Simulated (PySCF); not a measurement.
**BH4−: NMR shifts at several levels of theory**

How much do the NMR shifts of BH4− (`[BH4-]`) depend on the level of theory, and what does each level cost?

Programs: PySCF 2.14.0, with density-fitted response routines of our own. Each step states its level of theory. These are calculated values for one molecule in the gas phase, unless marked as measured. Atoms are numbered from 0 throughout.

### Step 1. Starting geometry

5 atoms, charge -1, multiplicity 1; geometry from: PBE0-D3(BJ)/def2-SVP.

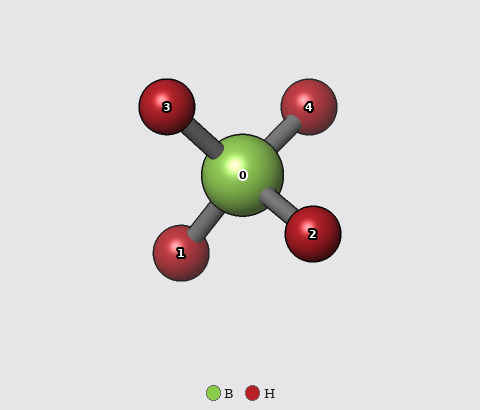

The starting geometry (boron green, hydrogen red), atoms numbered; sticks join atoms by distance.

### Step 2. NMR shieldings: OPBE/pcSseg-1

What the job is given:

```
{"job": {"kind": "nmr", "xc": "OPBE", "basis": "pcSseg-1", "pop": false}, "charge": -1, "multiplicity": 1}
B      0.003479     0.001115    -0.006871
H     -0.797952    -0.835735    -0.482061
H      0.168810    -0.225522     1.213668
H     -0.459399     1.154941    -0.158265
H      1.102302    -0.089099    -0.600840
```

With the program's defaults for keys left out, this is: GIAO OPBE/pcSseg-1 NMR shielding, non-relativistic, gas phase.

The log of the run:

```text
coarse grid: 3568 points
cycle   1  E = -27.1251078344  dE = -2.285e-01  |g| = 4.842e-01  |ddm| = 1.580e+00
cycle   2  E = -27.0659365901  dE =  5.917e-02  |g| = 6.108e-01  |ddm| = 1.567e+00
cycle   3  E = -27.2262870766  dE = -1.604e-01  |g| = 1.121e-02  |ddm| = 9.432e-01
cycle   4  E = -27.2263434576  dE = -5.638e-05  |g| = 2.318e-03  |ddm| = 2.633e-02
cycle   5  E = -27.2263453942  dE = -1.937e-06  |g| = 4.081e-04  |ddm| = 5.384e-03
final grid: 32696 points
cycle   6  E = -27.2310358169  dE = -1.423e-05  |g| = 9.646e-03  |ddm| = 2.957e-02
cycle   7  E = -27.2310131659  dE =  2.265e-05  |g| = 1.234e-02  |ddm| = 2.481e-02
cycle   8  E = -27.2310679974  dE = -5.483e-05  |g| = 2.141e-04  |ddm| = 1.439e-02
cycle   9  E = -27.2310680199  dE = -2.247e-08  |g| = 5.721e-06  |ddm| = 3.624e-04
cycle  10  E = -27.2310680199  dE = -1.084e-11  |g| = 2.418e-06  |ddm| = 1.520e-05
converged SCF energy = -27.2310680199

GIAO shielding tensors (ppm)
atom      isotropic    diamagn.    paramagn.     s11        s22        s33       span
  0 B      152.670     189.799     -37.128    152.669    152.670    152.672      0.003
  1 H       31.538      30.136       1.402     30.411     30.411     33.792      3.382
  2 H       31.538      30.136       1.402     30.411     30.411     33.792      3.382
  3 H       31.538      30.136       1.402     30.410     30.411     33.792      3.382
  4 H       31.538      30.138       1.401     30.411     30.411     33.793      3.382
```

Run time: 0.8 s. Hardware: 1 thread, shared host.

The references, computed at this level on geometries of the same kind, shield at (ppm): 1H TMS 31.23, 11B BF3·OEt2 100.3. Their shielding less the atom's gives the shift. The references are single molecules in the gas phase. Atoms listed in one row are averaged.

```csv
atoms,environment,σ (ppm),δ (ppm)
"H1, H2, H3, H4",hydrogen on a boron,31.54,-0.31
B0,boron bonded to 4 H,152.7,-52.4
```

### Step 3. Shielding tensors: B97-D/pcSseg-1

What the job is given:

```
{"job": {"kind": "nmr", "xc": "B97-D", "basis": "pcSseg-1", "pop": false}, "charge": -1, "multiplicity": 1}
B      0.003479     0.001115    -0.006871
H     -0.797952    -0.835735    -0.482061
H      0.168810    -0.225522     1.213668
H     -0.459399     1.154941    -0.158265
H      1.102302    -0.089099    -0.600840
```

With the program's defaults for keys left out, this is: GIAO B97-D/pcSseg-1 NMR shielding, non-relativistic, gas phase.

The log of the run:

```text
coarse grid: 3568 points
cycle   1  E = -27.1397794463  dE = -2.404e-01  |g| = 4.498e-01  |ddm| = 1.580e+00
cycle   2  E = -27.0866958023  dE =  5.308e-02  |g| = 5.875e-01  |ddm| = 1.490e+00
cycle   3  E = -27.2308845867  dE = -1.442e-01  |g| = 4.720e-03  |ddm| = 8.741e-01
cycle   4  E = -27.2308937577  dE = -9.171e-06  |g| = 1.146e-03  |ddm| = 1.701e-02
final grid: 32696 points
cycle   5  E = -27.2356855735  dE = -7.023e-06  |g| = 1.865e-03  |ddm| = 1.321e-02
cycle   6  E = -27.2356846573  dE =  9.162e-07  |g| = 2.545e-03  |ddm| = 5.728e-03
cycle   7  E = -27.2356870966  dE = -2.439e-06  |g| = 9.293e-05  |ddm| = 2.981e-03
cycle   8  E = -27.2356871005  dE = -3.905e-09  |g| = 1.741e-05  |ddm| = 1.660e-04
cycle   9  E = -27.2356871006  dE = -1.123e-10  |g| = 4.162e-06  |ddm| = 3.585e-05
converged SCF energy = -27.2356871006

GIAO shielding tensors (ppm)
atom      isotropic    diamagn.    paramagn.     s11        s22        s33       span
  0 B      147.905     188.138     -40.233    147.903    147.905    147.907      0.004
  1 H       31.687      30.401       1.286     30.658     30.658     33.743      3.085
  2 H       31.687      30.401       1.286     30.658     30.659     33.743      3.085
  3 H       31.686      30.400       1.286     30.658     30.658     33.743      3.085
  4 H       31.687      30.401       1.286     30.659     30.659     33.743      3.085
```

Wall time 0.7 s (1 thread, shared host).

Key values: δ B0 -49.7, H1 -0.28 ppm (means over like atoms).

### Step 4. Nuclear shieldings: BHandHLYP/pcSseg-1

What the job is given:

```
{"job": {"kind": "nmr", "xc": "BHandHLYP", "basis": "pcSseg-1", "pop": false}, "charge": -1, "multiplicity": 1}
B      0.003479     0.001115    -0.006871
H     -0.797952    -0.835735    -0.482061
H      0.168810    -0.225522     1.213668
H     -0.459399     1.154941    -0.158265
H      1.102302    -0.089099    -0.600840
```

Level: GIAO BHandHLYP/pcSseg-1 NMR shielding, non-relativistic, gas phase.

The log of the run:

```text
coarse grid: 3568 points
cycle   1  E = -27.1763863103  dE = -3.156e-01  |g| = 3.126e-01  |ddm| = 1.500e+00
cycle   2  E = -27.2022952998  dE = -2.591e-02  |g| = 2.194e-01  |ddm| = 7.324e-01
cycle   3  E = -27.2201653159  dE = -1.787e-02  |g| = 6.305e-03  |ddm| = 2.267e-01
cycle   4  E = -27.2201856190  dE = -2.030e-05  |g| = 6.189e-04  |ddm| = 1.785e-02
cycle   5  E = -27.2201858396  dE = -2.206e-07  |g| = 4.571e-05  |ddm| = 1.644e-03
final grid: 32696 points
cycle   6  E = -27.2250166965  dE = -1.500e-06  |g| = 4.963e-04  |ddm| = 2.984e-03
cycle   7  E = -27.2250167507  dE = -5.418e-08  |g| = 3.439e-04  |ddm| = 9.132e-04
cycle   8  E = -27.2250167917  dE = -4.103e-08  |g| = 1.480e-05  |ddm| = 3.352e-04
cycle   9  E = -27.2250167919  dE = -1.519e-10  |g| = 1.629e-06  |ddm| = 4.564e-05
converged SCF energy = -27.2250167919

GIAO shielding tensors (ppm)
atom      isotropic    diamagn.    paramagn.     s11        s22        s33       span
  0 B      150.141     185.847     -35.706    150.139    150.141    150.143      0.004
  1 H       31.661      30.080       1.581     30.420     30.420     34.142      3.723
  2 H       31.661      30.079       1.582     30.420     30.420     34.142      3.723
  3 H       31.660      30.080       1.581     30.419     30.419     34.142      3.723
  4 H       31.661      30.081       1.580     30.420     30.420     34.143      3.723
```

Wall time 0.6 s (1 thread, shared host).

This run: δ B0 -45.5, H1 -0.22 ppm (means over like atoms).

### Step 5. Shielding tensors: LC-wPBE/pcSseg-1

What the job is given:

```
{"job": {"kind": "nmr", "xc": "LC-wPBE", "basis": "pcSseg-1", "pop": false}, "charge": -1, "multiplicity": 1}
B      0.003479     0.001115    -0.006871
H     -0.797952    -0.835735    -0.482061
H      0.168810    -0.225522     1.213668
H     -0.459399     1.154941    -0.158265
H      1.102302    -0.089099    -0.600840
```

Level: GIAO LC-wPBE/pcSseg-1 NMR shielding, non-relativistic, gas phase.

The log of the run:

```text
coarse grid: 3568 points
cycle   1  E = -27.1934352579  dE = -3.269e-01  |g| = 2.680e-01  |ddm| = 1.482e+00
cycle   2  E = -27.2221038919  dE = -2.867e-02  |g| = 1.291e-01  |ddm| = 5.334e-01
cycle   3  E = -27.2273810372  dE = -5.277e-03  |g| = 1.193e-02  |ddm| = 1.078e-01
cycle   4  E = -27.2274635099  dE = -8.247e-05  |g| = 1.373e-03  |ddm| = 3.825e-02
cycle   5  E = -27.2274649063  dE = -1.396e-06  |g| = 2.160e-04  |ddm| = 5.325e-03
final grid: 32696 points
cycle   6  E = -27.2336666216  dE = -5.512e-06  |g| = 1.093e-03  |ddm| = 8.016e-03
cycle   7  E = -27.2336669074  dE = -2.858e-07  |g| = 5.204e-04  |ddm| = 1.775e-03
cycle   8  E = -27.2336670042  dE = -9.678e-08  |g| = 4.868e-05  |ddm| = 4.317e-04
cycle   9  E = -27.2336669974  dE =  6.767e-09  |g| = 8.629e-06  |ddm| = 1.969e-04
cycle  10  E = -27.2336669975  dE = -7.481e-11  |g| = 1.014e-06  |ddm| = 5.507e-05
converged SCF energy = -27.2336669975

GIAO shielding tensors (ppm)
atom      isotropic    diamagn.    paramagn.     s11        s22        s33       span
  0 B      153.609     186.887     -33.278    153.608    153.609    153.611      0.004
  1 H       31.558      29.936       1.622     30.231     30.231     34.212      3.980
  2 H       31.558      29.935       1.623     30.231     30.231     34.212      3.980
  3 H       31.558      29.935       1.622     30.231     30.231     34.211      3.980
  4 H       31.558      29.937       1.622     30.231     30.231     34.212      3.981
```

Run time: 1.1 s. Hardware: 1 thread, shared host.

Key values: δ B0 -52.4, H1 -0.23 ppm (means over like atoms).

### Step 6. NMR shieldings: LDA/pcSseg-2

What the job is given:

```
{"job": {"kind": "nmr", "xc": "LDA", "basis": "pcSseg-2", "pop": false}, "charge": -1, "multiplicity": 1}
B      0.003479     0.001115    -0.006871
H     -0.797952    -0.835735    -0.482061
H      0.168810    -0.225522     1.213668
H     -0.459399     1.154941    -0.158265
H      1.102302    -0.089099    -0.600840
```

Level: GIAO LDA/pcSseg-2 NMR shielding, non-relativistic, gas phase.

The log of the run:

```text
coarse grid: 3568 points
cycle   1  E = -26.8022962942  dE = -2.283e-01  |g| = 5.425e-01  |ddm| = 1.245e+00
cycle   2  E = -26.6272812370  dE =  1.750e-01  |g| = 8.202e-01  |ddm| = 1.388e+00
cycle   3  E = -26.9220024933  dE = -2.947e-01  |g| = 3.057e-02  |ddm| = 9.636e-01
cycle   4  E = -26.9225545931  dE = -5.521e-04  |g| = 3.392e-03  |ddm| = 6.064e-02
cycle   5  E = -26.9225587405  dE = -4.147e-06  |g| = 4.944e-04  |ddm| = 4.079e-03
final grid: 32696 points
cycle   6  E = -26.9260276477  dE = -1.037e-05  |g| = 2.051e-03  |ddm| = 1.554e-02
cycle   7  E = -26.9260251665  dE =  2.481e-06  |g| = 3.348e-03  |ddm| = 4.703e-03
cycle   8  E = -26.9260293031  dE = -4.137e-06  |g| = 6.785e-05  |ddm| = 2.867e-03
cycle   9  E = -26.9260293053  dE = -2.192e-09  |g| = 9.448e-06  |ddm| = 1.007e-04
cycle  10  E = -26.9260293054  dE = -3.163e-11  |g| = 3.832e-06  |ddm| = 1.683e-05
converged SCF energy = -26.9260293054

GIAO shielding tensors (ppm)
atom      isotropic    diamagn.    paramagn.     s11        s22        s33       span
  0 B      153.248     186.828     -33.580    153.247    153.248    153.250      0.004
  1 H       31.214      29.238       1.976     29.933     29.933     33.776      3.843
  2 H       31.214      29.236       1.978     29.933     29.933     33.776      3.843
  3 H       31.214      29.238       1.976     29.933     29.933     33.775      3.843
  4 H       31.214      29.242       1.973     29.933     29.934     33.776      3.843
```

It took 1.7 s on 1 thread, shared host.

This run: δ B0 -62.3, H1 -0.44 ppm (means over like atoms).

### Step 7. NMR shieldings: BLYP/pcSseg-2

What the job is given:

```
{"job": {"kind": "nmr", "xc": "BLYP", "basis": "pcSseg-2", "pop": false}, "charge": -1, "multiplicity": 1}
B      0.003479     0.001115    -0.006871
H     -0.797952    -0.835735    -0.482061
H      0.168810    -0.225522     1.213668
H     -0.459399     1.154941    -0.158265
H      1.102302    -0.089099    -0.600840
```

Level: GIAO BLYP/pcSseg-2 NMR shielding, non-relativistic, gas phase.

The log of the run:

```text
coarse grid: 3568 points
cycle   1  E = -27.1223020563  dE = -2.318e-01  |g| = 5.068e-01  |ddm| = 1.163e+00
cycle   2  E = -26.9523943513  dE =  1.699e-01  |g| = 7.891e-01  |ddm| = 1.454e+00
cycle   3  E = -27.2315289037  dE = -2.791e-01  |g| = 2.087e-02  |ddm| = 1.005e+00
cycle   4  E = -27.2317823433  dE = -2.534e-04  |g| = 3.484e-03  |ddm| = 4.698e-02
cycle   5  E = -27.2317876261  dE = -5.283e-06  |g| = 4.352e-04  |ddm| = 4.256e-03
final grid: 32696 points
cycle   6  E = -27.2380764844  dE = -1.372e-05  |g| = 1.692e-03  |ddm| = 1.594e-02
cycle   7  E = -27.2380750119  dE =  1.473e-06  |g| = 2.629e-03  |ddm| = 4.313e-03
cycle   8  E = -27.2380776696  dE = -2.658e-06  |g| = 8.947e-05  |ddm| = 2.471e-03
cycle   9  E = -27.2380776726  dE = -3.004e-09  |g| = 2.179e-05  |ddm| = 1.362e-04
cycle  10  E = -27.2380776728  dE = -2.179e-10  |g| = 5.455e-06  |ddm| = 3.280e-05
converged SCF energy = -27.2380776728

GIAO shielding tensors (ppm)
atom      isotropic    diamagn.    paramagn.     s11        s22        s33       span
  0 B      147.315     183.875     -36.560    147.314    147.315    147.318      0.004
  1 H       31.648      29.684       1.964     30.578     30.578     33.788      3.209
  2 H       31.648      29.683       1.965     30.578     30.578     33.788      3.209
  3 H       31.648      29.684       1.964     30.578     30.578     33.787      3.209
  4 H       31.648      29.686       1.962     30.579     30.579     33.788      3.209
```

It took 2.4 s on 1 thread, shared host.

Key values: δ B0 -56.2, H1 -0.27 ppm (means over like atoms).

(Part 1 of 2 ends here.)
